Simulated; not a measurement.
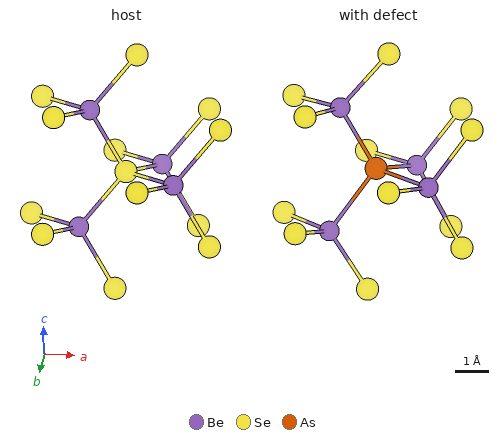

Left: perfect BeSe. Right: the same region with one point defect, after relaxing the atoms in a supercell of 64 sites. The picture is a ball-and-stick view of the atoms within 3.8 Å of one point, seen from a free direction.

Computed with an electronic-structure code, DFT, HSE06, PAW, plane waves. Set-up: plane-wave cutoff 420 eV; k-point mesh 1 × 1 × 1; mesh shifted by (0.25, 0.25, 0.25); collinear spin. Fermi-Dirac smearing of 0.01 eV. A uniform background neutralises the charged cell. The axes drawn are those of the host's conventional cell.

Q: What kind of defect was made?

A: A selenium atom is replaced by arsenic.

The charge state of the cell is +1.

Q: What does the relaxation do around it?

A: In the host the Se atom has 4 Be at 2.22 Å; the As atom ends with 4 Be at 2.20 to 2.39 Å. Of the host's atoms, a beryllium atom moves furthest from its site, by 0.14 Å. The As atom itself moves 0.11 Å from where it was put.

Limits of the set-up: the cell is charged, on a uniform background, and energies carry no finite-size correction.

Run time: the HSE06 relaxation behind this (64 atoms in its input) needed 1.9 min on one NVIDIA GB300 GPU, with 8 threads of Arm Neoverse V2. Launch command: `dft run in.yaml --threads 8 --pin off --max-ram 118750MiB --runs-dir r --events-out ev --progress --plain --backend cuda --devices 0,`. The machine was shared, and the program was a development build.
